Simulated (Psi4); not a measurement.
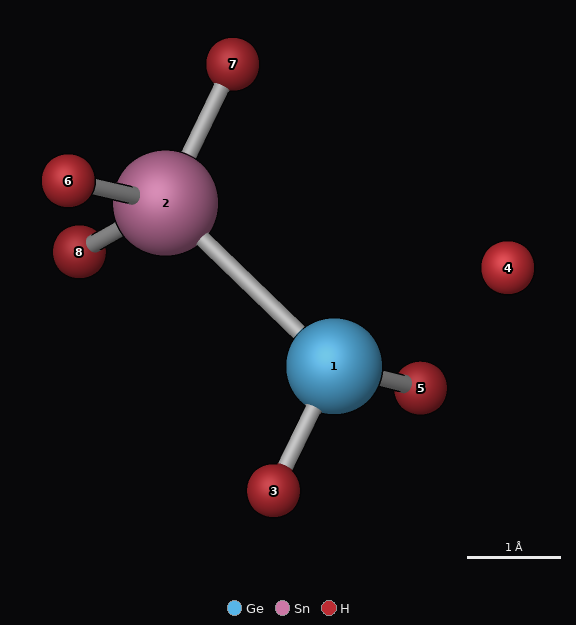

**Figure 1.** The input geometry (ball-and-stick view, seen at a tilt; atoms are numbered from 1 in the order of the input). Sticks mark near contacts. Bond lengths as drawn: Ge–H 1.54 Å, Ge–Sn 2.60 Å and H–Sn 1.71 Å.

**GeSnH₆: single-point calculation (part 1 of 2)**

- system: GeSnH₆
- method: CAM-B3LYP/def2-SVP, UKS, core potentials def2 (Psi4 1.11)

## Input (job.dat)
```
memory 1600 MB

molecule {
  0 1
  Ge     0.085046     1.803055    -0.410470
  Sn     1.590646     1.226955     1.623130
  H     -0.991654     2.824555    -0.008670
  H     -1.453400    -0.978600    -1.567000
  H      0.926646     2.403755    -1.548470
  H      0.651546     0.584455     2.896030
  H      2.770146     0.073055     1.184630
  H      2.387046     2.626355     2.190930
  units angstrom
  symmetry c1
}

set globals {
  basis     def2-SVP
  reference uks
  guess_mix true
}

set reference uhf
set stability_analysis follow
set max_attempts 5
energy('scf')
set reference uks
set stability_analysis none
set guess read
set guess_mix false

energy('cam-b3lyp')
print_variables()
```

Launch command:
```bash
psi4 -i job.dat -o job.out -n 1
```

## Log
```
Psi4 1.11 release

   => Loading Basis Set <=

    Name: DEF2-SVP
    Role: ORBITAL
    Keyword: BASIS

    !!!  WARNING: ECP capability is in beta. Please check occupations closely.  !!!

         ---------------------------------------------------------
                                   SCF
                              UHF Reference
                        1 Threads,   1525 MiB Core
         ---------------------------------------------------------

  ==> Geometry <==

    Molecular point group: c1
    Full point group: C1

    Geometry (in Angstrom), charge = 0, multiplicity = 1:

       Center              X                  Y                   Z               Mass
    ------------   -----------------  -----------------  -----------------  -----------------
         GE          -0.922269894695     0.362165394050    -1.248245741612    73.921177761000
         SN           0.583330105305    -0.213934605950     0.785354258388   119.902201630000
         H           -1.998969894695     1.383665394050    -0.846445741612     1.007825032230
         H           -2.460715894695    -2.419489605950    -2.404775741612     1.007825032230
         H           -0.080669894695     0.962865394050    -2.386245741612     1.007825032230
         H           -0.355769894695    -0.856434605950     2.058254258388     1.007825032230
         H            1.762830105305    -1.367834605950     0.346854258388     1.007825032230
         H            1.379730105305     1.185465394050     1.353154258388     1.007825032230

  Running in c1 symmetry.

  Rotational constants: A =      0.76876  B =      0.04962  C =      0.04849 [cm^-1]
  Rotational constants: A =  23046.72468  B =   1487.66068  C =   1453.79795 [MHz]
  Nuclear repulsion =  216.466585248280126

  Charge       = 0
  Multiplicity = 1
  Electrons    = 60
  Nalpha       = 30
  Nbeta        = 30

  ==> Algorithm <==

  SCF Algorithm Type is DF.
  DIIS enabled.
  MOM disabled.
  Fractional occupation disabled.
  Guess Type is SAD.
  Energy threshold   = 1.00e-06
  Density threshold  = 1.00e-06
  Integral threshold = 1.00e-12

  ==> Primary Basis <==

  Basis Set: DEF2-SVP
    Blend: DEF2-SVP
    Number of shells: 40
    Number of basis functions: 88
    Number of Cartesian functions: 93
    Spherical Harmonics?: true
    Max angular momentum: 2

  Core potential: DEF2-SVP
    Number of shells: 4
    Number of ECP primitives: 18
    Number of ECP core electrons: 28
    Max angular momentum: 3

   => Loading Basis Set <=

    Name: (DEF2-SVP AUX)
    Role: JKFIT
    Keyword: DF_BASIS_SCF

  ==> Integral Setup <==

  DFHelper Memory: AOs need 0.037 GiB; user supplied 1.118 GiB.
  SCF_SUBTYPE=INCORE selected. In-core MEM_DF algorithm will be used.
  Using in-core AOs.

  ==> MemDFJK: Density-Fitted J/K Matrices <==

    J tasked:                   Yes
    K tasked:                   Yes
    wK tasked:                   No
    Memory [MiB]:              1144
    Algorithm:                 Core
    Schwarz Cutoff:           1E-12
    Mask sparsity (%):       3.8740
    Fitting Condition:        1E-10

   => Auxiliary Basis Set <=

  Basis Set: (DEF2-SVP AUX)
    Blend: DEF2-UNIVERSAL-JKFIT
    Number of shells: 142
    Number of basis functions: 592
    Number of Cartesian functions: 800
    Spherical Harmonics?: true
    Max angular momentum: 5

  Minimum eigenvalue in the overlap matrix is 7.2362211407E-03.
  Reciprocal condition number of the overlap matrix is 1.7286294650E-03.
    Using symmetric orthogonalization.

  ==> Pre-Iterations <==

  SCF Guess: Superposition of Atomic Densities via on-the-fly atomic UHF (no occupation information).

   -------------------------
    Irrep   Nso     Nmo
   -------------------------
     A         88      88
   -------------------------
    Total      88      88
   -------------------------

  ==> Iterations <==

                           Total Energy        Delta E     RMS |[F,P]|

   @DF-UHF iter SAD: -2285.87965924150285   -2.28588e+03   0.00000e+00
  Mixing beta HOMO/LUMO orbitals (30,31)
   @DF-UHF iter   1: -2290.06325039906505   -4.18359e+00   2.49021e-02 ADIIS/DIIS
   @DF-UHF iter   2: -2290.40973730870155   -3.46487e-01   2.54091e-02 ADIIS/DIIS
   @DF-UHF iter   3: -2290.87508977452308   -4.65352e-01   1.61968e-02 ADIIS/DIIS
   @DF-UHF iter   4: -2291.64774292905258   -7.72653e-01   2.59542e-03 ADIIS/DIIS
   @DF-UHF iter   5: -2291.71234122173882   -6.45983e-02   9.29003e-04 ADIIS/DIIS
   @DF-UHF iter   6: -2291.72396287336778   -1.16217e-02   3.01443e-04 ADIIS/DIIS
   @DF-UHF iter   7: -2291.72785292978961   -3.89006e-03   2.71811e-04 ADIIS/DIIS
   @DF-UHF iter   8: -2291.72969013881084   -1.83721e-03   3.20396e-04 ADIIS/DIIS
   @DF-UHF iter   9: -2291.72740213844463    2.28800e-03   1.81003e-04 ADIIS/DIIS
   @DF-UHF iter  10: -2291.72795367356593   -5.51535e-04   7.21981e-05 DIIS
   @DF-UHF iter  11: -2291.72812031833837   -1.66645e-04   2.31373e-05 DIIS
   @DF-UHF iter  12: -2291.72813903344149   -1.87151e-05   9.68662e-06 DIIS
   @DF-UHF iter  13: -2291.72814159649079   -2.56305e-06   3.56938e-06 DIIS
   @DF-UHF iter  14: -2291.72814189932569   -3.02835e-07   1.33755e-06 DIIS
   @DF-UHF iter  15: -2291.72814194001467   -4.06890e-08   5.43981e-07 DIIS
  Energy and wave function converged.

    Negative totally symmetric eigenvalue detected: -0.198657
    Wavefunction unstable!
    Lowest UHF->UHF stability eigenvalues:
       A -0.198657

    Rotating orbitals by 0.5 * pi / 2 radians along unstable eigenvector.
    Running SCF again with the rotated orbitals.
   @DF-UHF iter  16: -2291.67410915800974   -2.29167e+03   2.45998e-03 ADIIS/DIIS
   @DF-UHF iter  17: -2291.79354472369096   -1.19436e-01   1.06896e-03 ADIIS/DIIS
   @DF-UHF iter  18: -2291.80925331558501   -1.57086e-02   5.24552e-04 ADIIS/DIIS
   @DF-UHF iter  19: -2291.81106480356766   -1.81149e-03   1.04635e-04 ADIIS/DIIS
   @DF-UHF iter  20: -2291.81124160505487   -1.76801e-04   3.08796e-05 DIIS
   @DF-UHF iter  21: -2291.81126061006262   -1.90050e-05   1.03914e-05 DIIS
   @DF-UHF iter  22: -2291.81126310706304   -2.49700e-06   3.81581e-06 DIIS
   @DF-UHF iter  23: -2291.81126348240377   -3.75341e-07   1.88594e-06 DIIS
   @DF-UHF iter  24: -2291.81126359615882   -1.13755e-07   9.04444e-07 DIIS
    Wavefunction stable under totally symmetric rotations.
    Lowest totally symmetric eigenvalue: 0.134039
    Lowest UHF->UHF stability eigenvalues:
       A 0.134039

    Stability analysis over.

  ==> Post-Iterations <==

   @Spin Contamination Metric:   9.641324654E-01
   @S^2 Expected:                0.000000000E+00
   @S^2 Observed:                9.641324654E-01
   @S   Expected:                0.000000000E+00
   @S   Observed:                0.000000000E+00

    Orbital Energies [Eh]
    ---------------------

    Alpha Occupied:

       1A   -405.204665     2A    -52.132350     3A    -46.235068
       4A    -46.232454     5A    -46.232134     6A     -7.189587
       7A     -5.866161     8A     -5.171168     9A     -5.164106
      10A     -5.163820    11A     -4.055616    12A     -4.054543
      13A     -4.054374    14A     -1.639373    15A     -1.638044
      16A     -1.637983    17A     -1.635218    18A     -1.633676
      19A     -1.323634    20A     -1.323346    21A     -1.321780
      22A     -1.317321    23A     -1.317133    24A     -0.741281
      25A     -0.649786    26A     -0.483511    27A     -0.454052
      28A     -0.442327    29A     -0.398159    30A     -0.322057

    Alpha Virtual:

      31A      0.070431    32A      0.118068    33A      0.121669
      34A      0.134490    35A      0.167992    36A      0.177808
      37A      0.189785    38A      0.285087    39A      0.337508
      40A      0.346682    41A      0.348258    42A      0.387352
      43A      0.439612    44A      0.451789    45A      0.459556
      46A      0.492644    47A      0.509277    48A      0.601935
      49A      0.605253    50A      0.629349    51A      0.640125
      52A      0.665772    53A      0.665996    54A      0.693448
      55A      0.751343    56A      0.802999    57A      0.900091
      58A      0.985480    59A      1.005454    60A      1.114917
      61A      1.132362    62A      1.627661    63A      1.677902
      64A      1.718111    65A      1.720380    66A      1.728817
      67A      1.731361    68A      1.756720    69A      1.820744
      70A      1.825242    71A      1.851183    72A      1.925949
      73A      1.933824    74A      1.977685    75A      2.050885
      76A      2.144158    77A      2.145446    78A      2.209325
      79A      2.248221    80A      2.795491    81A      2.806554
      82A      2.860435    83A      2.998075    84A      3.078021
      85A     15.386890    86A     15.392206    87A     15.580177
      88A     52.414360

    Beta Occupied:

       1A   -405.202287     2A    -52.131366     3A    -46.232350
       4A    -46.231926     5A    -46.231422     6A     -7.184711
       7A     -5.865840     8A     -5.163405     9A     -5.163026
      10A     -5.159462    11A     -4.054995    12A     -4.054357
      13A     -4.054311    14A     -1.636623    15A     -1.636324
      16A     -1.634760    17A     -1.633905    18A     -1.632609
      19A     -1.323145    20A     -1.322962    21A     -1.321426
      22A     -1.317068    23A     -1.316886    24A     -0.705675
      25A     -0.633405    26A     -0.496555    27A     -0.476170
      28A     -0.444029    29A     -0.442986    30A     -0.380720

    Beta Virtual:

      31A      0.025124    32A      0.125626    33A      0.126066
      34A      0.156905    35A      0.174611    36A      0.198740
      37A      0.202297    38A      0.291064    39A      0.343974
      40A      0.348684    41A      0.356492    42A      0.393826
      43A      0.443363    44A      0.469120    45A      0.479938
      46A      0.508460    47A      0.543566    48A      0.602693
      49A      0.611066    50A      0.616838    51A      0.649079
      52A      0.675923    53A      0.688729    54A      0.692518
      55A      0.707575    56A      0.779651    57A      0.908494
      58A      0.987541    59A      1.011718    60A      1.122629
      61A      1.140639    62A      1.600402    63A      1.600485
      64A      1.628867    65A      1.632215    66A      1.679775
      67A      1.722589    68A      1.725798    69A      1.823485
      70A      1.826421    71A      1.857082    72A      1.927301
      73A      1.935495    74A      1.980789    75A      2.051910
      76A      2.147458    77A      2.149347    78A      2.212112
      79A      2.250549    80A      2.808733    81A      2.819265
      82A      2.877672    83A      3.005779    84A      3.083762
      85A     15.386915    86A     15.392421    87A     15.581056
      88A     52.414463

    Final Occupation by Irrep:
              A
    DOCC [    30 ]
    SOCC [     0 ]
    NA   [    30 ]
    NB   [    30 ]

  @DF-UHF Final Energy: -2291.81126359615882

   => Energetics <=

    Nuclear Repulsion Energy =            216.4665852482801256
    One-Electron Energy =               -3706.4360755934130793
    Two-Electron Energy =                1198.1582267489739024
    Total Energy =                      -2291.8112635961588239

  UHF NO Occupations:
  HONO-2 :   28  A 1.9996214
  HONO-1 :   29  A 1.9974592
  HONO-0 :   30  A 1.2067152
  LUNO+0 :   31  A 0.7932848
  LUNO+1 :   32  A 0.0025408
  LUNO+2 :   33  A 0.0003786
  LUNO+3 :   34  A 0.0002459

Computation Completed

Properties will be evaluated at   0.000000,   0.000000,   0.000000 [a0]

Properties computed using the SCF density matrix

 Multipole Moments:

 ------------------------------------------------------------------------------------
     Multipole            Electronic (a.u.)      Nuclear  (a.u.)        Total (a.u.)
 ------------------------------------------------------------------------------------

 L = 1.  Multiply by 2.5417464519 to convert [e a0] to [Debye]
 Dipole X            :         34.8205586          -34.8332077           -0.0126491
 Dipole Y            :        -10.9194512           10.9055502           -0.0139010
 Dipole Z            :         46.3711096          -46.3838465           -0.0127368
 Magnitude           :                                                    0.0227038

 ------------------------------------------------------------------------------------

	total time  =          4 seconds =       0.07 minutes

   => Loading Basis Set <=

    Name: DEF2-SVP
    Role: ORBITAL
    Keyword: BASIS

    !!!  WARNING: ECP capability is in beta. Please check occupations closely.  !!!

         ---------------------------------------------------------
                                   SCF
                              UKS Reference
                        1 Threads,   1525 MiB Core
         ---------------------------------------------------------

  ==> Geometry <==

    Molecular point group: c1
    Full point group: C1

    Geometry (in Angstrom), charge = 0, multiplicity = 1:
```

The Psi4 run behind this (8 atoms in its input) needed 13 s (wall time) on one thread of Intel Xeon Platinum 8375C (Ice Lake). The host was shared, so the time is rough.
